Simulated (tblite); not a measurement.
Run report: C$_{9}$H$_{6}$, saddle-point search

System: C$_{9}$H$_{6}$.
Method: GFN2-xTB saddle search (eigenvector following) and harmonic vibrations, gas phase (tblite 0.8.0).

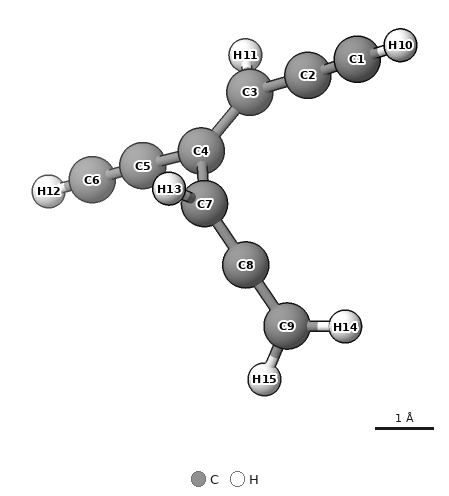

The input geometry (ball-and-stick view, seen at a tilt; atoms are numbered from 1 in the order of the input).

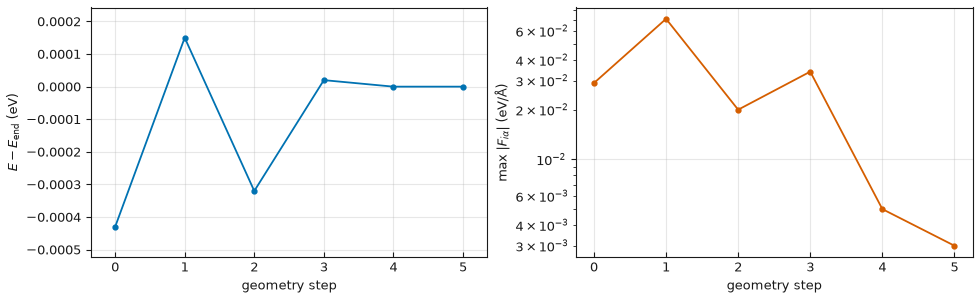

Progress of the saddle-point search, step by step (steps are counted from 0).

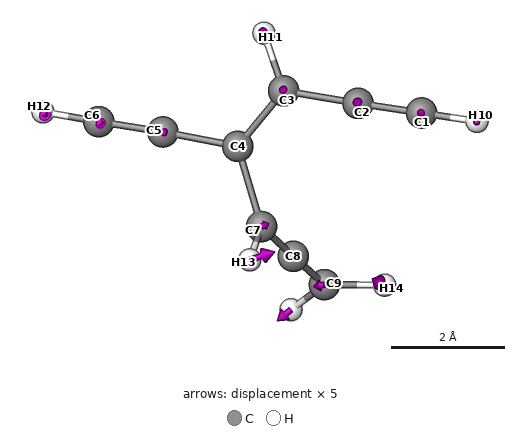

The starting structure with the displacements as pink arrows, magnified 5 times (ball-and-stick view, seen at a tilt). The two geometries are laid on each other by the best rigid fit. The atom that moves furthest after the best rigid fit is H13 (0.10 Å). By element the largest moves are H 0.10 Å, C 0.05 Å. After 5 geometry steps the energy has risen by next to nothing (0.0 eV). Largest force component: 0.029 eV/Å at the start, 0.003 eV/Å at the end. (Atoms are counted from 1 in the order of the input.)

These pictures come from the run below.

Input file:
```
{"job": {"xc": "GFN2-xTB", "basis": "xTB", "kind": "saddle"}, "charge": 0, "multiplicity": 1}
C     -0.283948     3.184061    -0.081830
C      0.413760     2.205667    -0.053205
C      1.254441     1.081107    -0.032343
C      0.832295    -0.156896    -0.341419
C      1.709314    -1.261017    -0.331702
C      2.429167    -2.223427    -0.335946
C     -0.570296    -0.453481    -0.735123
C     -1.492598    -0.750524     0.125576
C     -2.392040    -1.051999     1.004789
H     -0.894211     4.036595    -0.104989
H      2.286502     1.253461     0.246569
H      3.067590    -3.055376    -0.331989
H     -0.782020    -0.430639    -1.797168
H     -3.016272    -0.303180     1.465779
H     -2.561685    -2.074351     1.303001
```

The first line tells a small driver script what to run in tblite; the rest is the geometry in Å.

Launch command:
```bash
OMP_NUM_THREADS=1 python <driver script> task.json out
```

Output:
```
step      E/eV     max force
  0    -600.94172   0.0309
  1    -600.94114   0.0722
  2    -600.94161   0.0201
  3    -600.94127   0.0348
  4    -600.94129   0.0062
  5    -600.94129   0.0032
lowest wavenumbers (cm-1): -65.2 90.4 102.5 120.5 144.1 247.9
```

Trajectory as extended XYZ (Å, eV, eV/Å), 6 frames, from step=0 to step=5:
```
15
Properties=species:S:1:pos:R:3:forces:R:3 step=0 energy=-600.94172
C    -0.2839    3.1841   -0.0818   -0.0030   0.0000  -0.0010
C     0.4138    2.2057   -0.0532    0.0060   0.0110   0.0010
C     1.2544    1.0811   -0.0323   -0.0030   0.0000   0.0240
C     0.8323   -0.1569   -0.3414    0.0020   0.0050  -0.0180
C     1.7093   -1.2610   -0.3317    0.0040  -0.0040   0.0110
C     2.4292   -2.2234   -0.3359    0.0020  -0.0060  -0.0010
C    -0.5703   -0.4535   -0.7351   -0.0040  -0.0140  -0.0070
C    -1.4926   -0.7505    0.1256   -0.0100   0.0290   0.0040
C    -2.3920   -1.0520    1.0048   -0.0020  -0.0130  -0.0030
H    -0.8942    4.0366   -0.1050   -0.0080  -0.0030   0.0050
H     2.2865    1.2535    0.2466    0.0070   0.0100  -0.0090
H     3.0676   -3.0554   -0.3320    0.0090  -0.0110  -0.0030
H    -0.7820   -0.4306   -1.7972    0.0020   0.0000  -0.0110
H    -3.0163   -0.3032    1.4658    0.0160   0.0000  -0.0110
H    -2.5617   -2.0744    1.3030   -0.0190  -0.0040   0.0200
15
Properties=species:S:1:pos:R:3:forces:R:3 step=1 energy=-600.94114
C    -0.2791    3.1899   -0.1020    0.0040  -0.0050   0.0000
C     0.4305    2.2199   -0.0747   -0.0040   0.0050  -0.0010
C     1.2688    1.0933   -0.0484   -0.0010  -0.0050   0.0000
C     0.8344   -0.1453   -0.3402   -0.0030  -0.0030  -0.0060
C     1.6964   -1.2613   -0.3127    0.0060  -0.0080   0.0010
C     2.4020   -2.2346   -0.3072   -0.0080   0.0120   0.0000
C    -0.5744   -0.4232   -0.7300   -0.0300  -0.0050  -0.0240
C    -1.4865   -0.7615    0.1275    0.0090   0.0060  -0.0200
C    -2.3787   -1.0932    1.0039   -0.0010   0.0020  -0.0020
H    -0.8970    4.0371   -0.1222    0.0010  -0.0010   0.0000
H     2.3039    1.2646    0.2200   -0.0020  -0.0010   0.0000
H     3.0288   -3.0759   -0.2935   -0.0030   0.0050   0.0000
H    -0.8021   -0.3331   -1.7877    0.0110  -0.0070   0.0710
H    -2.9819   -0.3522    1.5059    0.0190  -0.0270  -0.0140
H    -2.5651   -2.1247    1.2613    0.0030   0.0330  -0.0040
15
Properties=species:S:1:pos:R:3:forces:R:3 step=2 energy=-600.94161
C    -0.2866    3.1829   -0.0873    0.0000  -0.0020   0.0000
C     0.4202    2.2110   -0.0616   -0.0010   0.0040   0.0010
C     1.2618    1.0868   -0.0400    0.0000   0.0010   0.0060
C     0.8354   -0.1517   -0.3424    0.0020   0.0000  -0.0030
C     1.7056   -1.2612   -0.3239    0.0020  -0.0010   0.0020
C     2.4166   -2.2304   -0.3233    0.0020  -0.0020  -0.0010
C    -0.5699   -0.4411   -0.7342    0.0080  -0.0030   0.0030
C    -1.4885   -0.7534    0.1249   -0.0050   0.0060   0.0060
C    -2.3850   -1.0661    1.0032   -0.0010  -0.0020   0.0000
H    -0.9034    4.0309   -0.1065   -0.0020  -0.0020   0.0020
H     2.2955    1.2605    0.2321    0.0010   0.0020  -0.0020
H     3.0485   -3.0676   -0.3143    0.0030  -0.0030  -0.0010
H    -0.7876   -0.3912   -1.7938   -0.0020   0.0000  -0.0200
H    -2.9985   -0.3188    1.4798   -0.0010   0.0080   0.0000
H    -2.5641   -2.0907    1.2873   -0.0060  -0.0070   0.0070
15
Properties=species:S:1:pos:R:3:forces:R:3 step=3 energy=-600.94127
C    -0.2801    3.1885   -0.1007   -0.0020   0.0030   0.0000
C     0.4294    2.2186   -0.0736    0.0030  -0.0040   0.0000
C     1.2681    1.0922   -0.0477   -0.0010  -0.0030   0.0000
C     0.8344   -0.1462   -0.3406   -0.0030   0.0000  -0.0030
C     1.6972   -1.2615   -0.3138   -0.0010   0.0020   0.0000
C     2.4037   -2.2340   -0.3085    0.0000   0.0000   0.0000
C    -0.5741   -0.4247   -0.7305   -0.0150  -0.0030  -0.0110
C    -1.4868   -0.7606    0.1267    0.0040   0.0040  -0.0100
C    -2.3790   -1.0904    1.0036   -0.0010   0.0010  -0.0010
H    -0.8980    4.0356   -0.1208   -0.0010   0.0010   0.0000
H     2.3030    1.2638    0.2211    0.0000   0.0000   0.0000
H     3.0311   -3.0746   -0.2951    0.0000   0.0010   0.0000
H    -0.8010   -0.3372   -1.7874    0.0060  -0.0040   0.0340
H    -2.9820   -0.3489    1.5041    0.0090  -0.0130  -0.0070
H    -2.5657   -2.1208    1.2632    0.0010   0.0170  -0.0020
15
Properties=species:S:1:pos:R:3:forces:R:3 step=4 energy=-600.94129
C    -0.2763    3.1927   -0.1035   -0.0010   0.0010   0.0000
C     0.4319    2.2219   -0.0765    0.0010  -0.0020   0.0000
C     1.2691    1.0944   -0.0498    0.0000  -0.0010   0.0000
C     0.8334   -0.1440   -0.3401    0.0010   0.0000   0.0010
C     1.6946   -1.2604   -0.3115    0.0010  -0.0010   0.0000
C     2.3994   -2.2341   -0.3054   -0.0010   0.0010   0.0000
C    -0.5754   -0.4217   -0.7288   -0.0020  -0.0030   0.0050
C    -1.4869   -0.7626    0.1274    0.0000  -0.0010   0.0010
C    -2.3781   -1.0974    1.0033    0.0030   0.0020  -0.0030
H    -0.8932    4.0406   -0.1236    0.0000   0.0000   0.0000
H     2.3045    1.2649    0.2177    0.0000   0.0000   0.0000
H     3.0255   -3.0757   -0.2911    0.0000   0.0010   0.0000
H    -0.8036   -0.3304   -1.7839   -0.0010   0.0020  -0.0020
H    -2.9817   -0.3595    1.5071    0.0000   0.0010   0.0010
H    -2.5632   -2.1286    1.2588    0.0000   0.0000   0.0000
15
Properties=species:S:1:pos:R:3:forces:R:3 step=5 energy=-600.94129
C    -0.2778    3.1908   -0.1030    0.0000   0.0000   0.0000
C     0.4312    2.2205   -0.0758    0.0000   0.0000   0.0000
C     1.2690    1.0934   -0.0493    0.0000   0.0000   0.0000
C     0.8338   -0.1449   -0.3402    0.0000   0.0000   0.0000
C     1.6954   -1.2610   -0.3120    0.0000   0.0010   0.0000
C     2.4010   -2.2341   -0.3061    0.0000  -0.0010   0.0000
C    -0.5751   -0.4223   -0.7291    0.0000   0.0000  -0.0020
C    -1.4868   -0.7621    0.1272    0.0000   0.0000  -0.0010
C    -2.3783   -1.0953    1.0032   -0.0010   0.0000   0.0010
H    -0.8952    4.0383   -0.1231    0.0000   0.0000   0.0000
H     2.3042    1.2644    0.2184    0.0000   0.0000   0.0000
H     3.0276   -3.0753   -0.2921    0.0000   0.0000   0.0000
H    -0.8034   -0.3302   -1.7843    0.0010   0.0000   0.0030
H    -2.9807   -0.3561    1.5070    0.0010  -0.0010   0.0000
H    -2.5650   -2.1262    1.2591    0.0000   0.0010   0.0000
```

Summary:

```tsv
quantity	value
outcome	converged
total energy	−600.9413 eV
point group	C1
hardware	1 CPU thread, shared host
wall time	2.1 s
peak memory	0.2 GiB
```

Hardware: one thread of Arm Neoverse V2. The machine was shared with other jobs.
